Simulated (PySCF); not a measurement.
**Excited-state calculation, with input and output: C4H2F3NO**

- system: C4H2F3NO
- method: TDA B3LYP/aug-pcSseg-1, vertical, IEF-PCM acetone (non-equilibrium linear response), core orbitals frozen in the response (PySCF 2.14.0)

The geometry comes from this level: GFN2-xTB. It belongs to a series of runs on one base structure; here: solvent acetone; B3LYP/aug-pcSseg-1; 25 states, TDA.

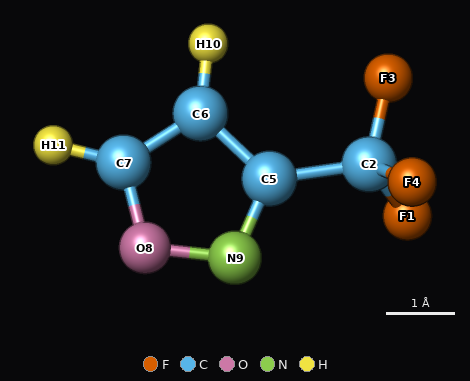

*The structure (ball-and-stick view, seen at a tilt; atoms are numbered from 1 in the order of the input).*

Bond lengths as drawn: C–C 1.36 to 1.49 Å, C–F 1.34 Å, C–H 1.07 Å, C–N 1.31 Å, C–O 1.33 Å and N–O 1.33 Å.

## Summary

- outcome: converged
- total energy: −583.066017 hartree
- HOMO: −8.02 eV
- LUMO: −1.42 eV
- dipole moment: 4.95 D
- mean polarisability: 73.90 a.u.
- lowest singlet excitation: 6.40 eV
- hardware: 1 CPU thread, shared host
- wall time: 86 s
- peak memory: 1 GiB

## Notes

Settings chosen away from the usual ones: solvent acetone; B3LYP/aug-pcSseg-1; 25 states, TDA.

## Input
```
{"job": {"kind": "uv", "xc": "B3LYP", "basis": "aug-pcSseg-1", "solvent": "acetone", "nstates": 25, "ntriplets": 5, "tda": true}, "charge": 0, "multiplicity": 1}
F     -2.217287    -0.416710     1.245566
C     -1.677743    -0.041290     0.080006
F     -1.992291     1.252442    -0.090494
F     -2.311951    -0.719873    -0.883363
C     -0.197070    -0.242081     0.042475
C      0.797501     0.747396    -0.148153
C      1.952305     0.022051    -0.094269
O      1.666050    -1.262708     0.107598
N      0.344395    -1.425623     0.191999
H      0.656409     1.796194    -0.296056
H      2.985109     0.292872    -0.181272
```

The first line tells a small driver script what to run in PySCF; the rest is the geometry in Å.

Launch command:
```bash
OMP_NUM_THREADS=1 python <driver script> task.json out
```

## What the program printed
```
coarse grid: 10992 points
cycle   1  E = -582.8253293394  dE =  1.854e+00  |g| = 9.574e-01  |ddm| = 6.292e+00
cycle   2  E = -582.6078113992  dE =  2.175e-01  |g| = 1.545e+00  |ddm| = 2.734e+00
cycle   3  E = -582.9739482435  dE = -3.661e-01  |g| = 1.325e-01  |ddm| = 1.686e+00
cycle   4  E = -582.9757360955  dE = -1.788e-03  |g| = 9.575e-02  |ddm| = 2.639e-01
cycle   5  E = -582.9775708299  dE = -1.835e-03  |g| = 1.424e-02  |ddm| = 1.269e-01
cycle   6  E = -582.9775990542  dE = -2.822e-05  |g| = 5.387e-03  |ddm| = 2.314e-02
cycle   7  E = -582.9776047316  dE = -5.677e-06  |g| = 1.339e-03  |ddm| = 9.631e-03
final grid: 112592 points
cycle   8  E = -583.0660077355  dE = -4.352e-05  |g| = 7.312e-03  |ddm| = 1.347e-01
cycle   9  E = -583.0659935149  dE =  1.422e-05  |g| = 1.175e-02  |ddm| = 2.270e-02
cycle  10  E = -583.0660166361  dE = -2.312e-05  |g| = 1.418e-03  |ddm| = 1.348e-02
cycle  11  E = -583.0660170411  dE = -4.050e-07  |g| = 2.903e-04  |ddm| = 2.240e-03
cycle  12  E = -583.0660170533  dE = -1.215e-08  |g| = 1.197e-04  |ddm| = 5.248e-04
cycle  13  E = -583.0660170560  dE = -2.698e-09  |g| = 2.295e-05  |ddm| = 2.046e-04
cycle  14  E = -583.0660170561  dE = -9.527e-11  |g| = 8.136e-06  |ddm| = 5.763e-05
```

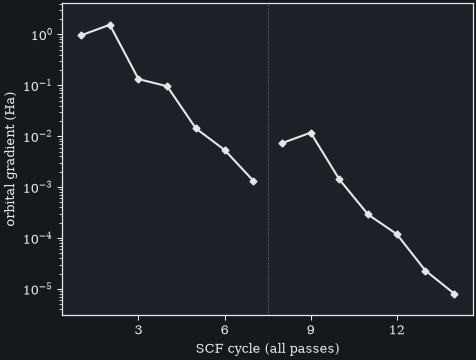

*Convergence of the self-consistent field: orbital gradient against the SCF cycle. The dotted line marks the change from a coarse to the final integration grid.*

The first 7 cycles use a coarse grid, the final grid takes over at cycle 8, and the field converges after 14 cycles in all.

```
converged SCF energy = -583.0660170561

Static polarisability (au): isotropic 73.900, principal 54.413 78.334 88.954

Singlet excitations
state   eV       nm        f      main configurations
  1   6.3982    193.8   0.17366   H->L 0.78, H-1->L 0.09
  2   6.4789    191.4   0.00981   H-2->L 0.98
  3   7.0939    174.8   0.01885   H->L+1 0.96
  4   7.3323    169.1   0.04729   H-1->L 0.49, H->L+2 0.32, H->L 0.12
  5   7.6657    161.7   0.00087   H->L+3 0.95
  6   7.8266    158.4   0.01338   H->L+4 0.90
  7   8.0933    153.2   0.02453   H->L+5 0.94
  8   8.1727    151.7   0.00132   H->L+6 0.59, H->L+7 0.20, H-2->L+2 0.09
  9   8.2453    150.4   0.01030   H-1->L+1 0.95
 10   8.2875    149.6   0.00022   H-2->L+2 0.86, H->L+6 0.10
 11   8.3813    147.9   0.00319   H->L+7 0.70, H->L+6 0.17
 12   8.4188    147.3   0.41802   H->L+2 0.38, H-1->L 0.22, H-2->L+1 0.19
 13   8.4807    146.2   0.08904   H-2->L+1 0.76, H->L+2 0.09
 14   8.5779    144.5   0.00048   H-3->L 0.71, H-4->L 0.25
 15   8.6664    143.1   0.02650   H->L+8 0.88
 16   8.7436    141.8   0.18560   H-1->L+2 0.77, H->L+9 0.09
 17   8.7820    141.2   0.00962   H-1->L+3 0.94
 18   8.8178    140.6   0.00143   H-4->L 0.69, H-3->L 0.24
 19   8.9507    138.5   0.00019   H-1->L+4 0.94
 20   8.9770    138.1   0.01647   H->L+9 0.71, H-2->L+3 0.14
 21   9.0214    137.4   0.03130   H-2->L+3 0.77, H->L+9 0.14
 22   9.1515    135.5   0.00043   H->L+12 0.58, H->L+14 0.12, H->L+11 0.11
 23   9.1920    134.9   0.00446   H-2->L+4 0.54, H-1->L+5 0.31
 24   9.2350    134.3   0.00961   H-1->L+5 0.61, H-2->L+4 0.29
 25   9.2746    133.7   0.00765   H->L+10 0.84

Triplet excitations (Tamm-Dancoff, eV): 4.2376 5.3935 5.5379 6.0034 7.0682
```

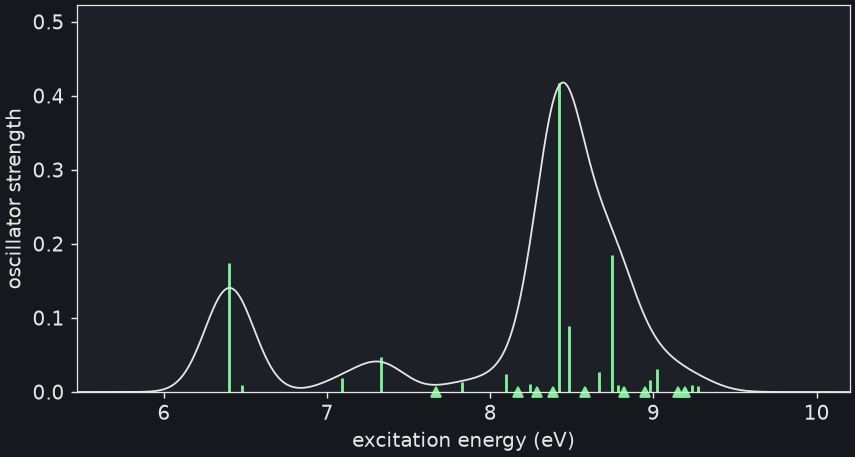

*Computed excitations as sticks (degenerate states added up, dark ones marked on the axis), with a Gaussian envelope of 0.35 eV full width at half maximum, scaled to the tallest.*

Of the 25 states the lowest lies at 6.40 eV (f = 0.174); the strongest line is at 8.42 eV, or 147 nm (f = 0.418).

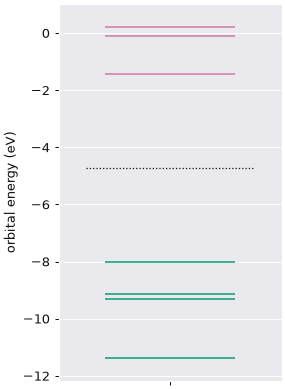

*Orbital energies near the frontier; the dotted line parts filled from empty levels, and levels within 0.02 eV of each other stand side by side.*

Highest filled −8.02 eV, lowest empty −1.42 eV, 6.60 eV apart.

Hardware: one thread of Arm Neoverse N1. The machine was shared with other jobs.
